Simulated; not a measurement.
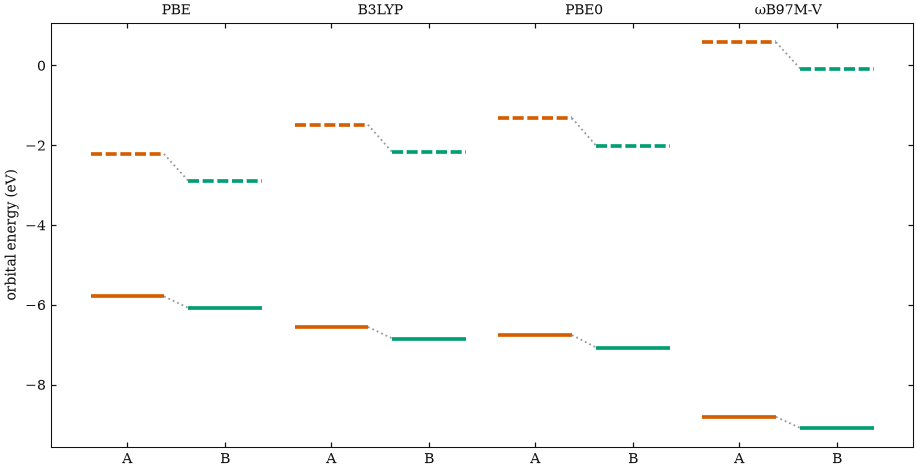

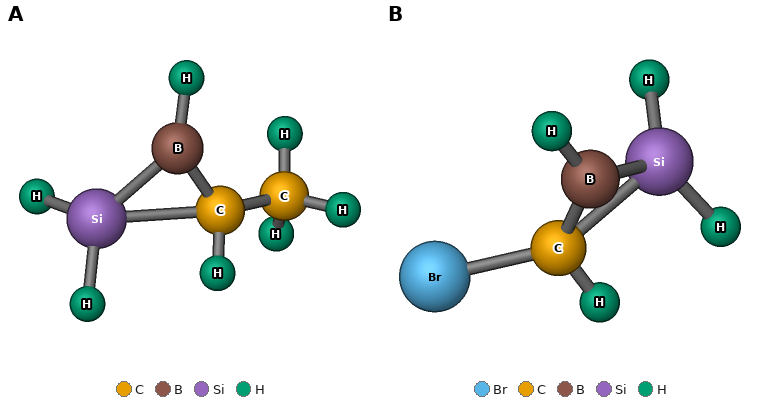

One change: A, C₂H₇BSi (SMILES C[C@H]1B[SiH2]1), becomes B, CH₄BBrSi (SMILES Br[C@@H]1B[SiH2]1). CH₃ on C is replaced by Br. HOMO (solid) and LUMO (dashed) computed in def2-TZVPP at PBE0-D4/def2-TZVP geometries, both minima by their frequencies, gas phase. Empty levels above zero depend strongly on the basis.

> What does the change do to HOMO and LUMO?

PBE: the HOMO falls by 0.29 eV, the LUMO falls by 0.68 eV, and the separation goes from 3.57 to 3.18 eV. B3LYP: the HOMO falls by 0.29 eV, the LUMO falls by 0.69 eV, and the separation goes from 5.07 to 4.67 eV. PBE0: the HOMO falls by 0.32 eV, the LUMO falls by 0.71 eV, and the separation goes from 5.44 to 5.05 eV. ωB97M-V: the HOMO falls by 0.28 eV, the LUMO falls by 0.67 eV, and the separation goes from 9.40 to 9.00 eV.

> Do the functionals agree on the effect?

They agree on the direction for both levels; the HOMO shift lies between −0.32 and −0.28 eV and the LUMO shift between −0.71 and −0.67 eV, while the separations themselves differ by up to 5.8 eV between functionals.
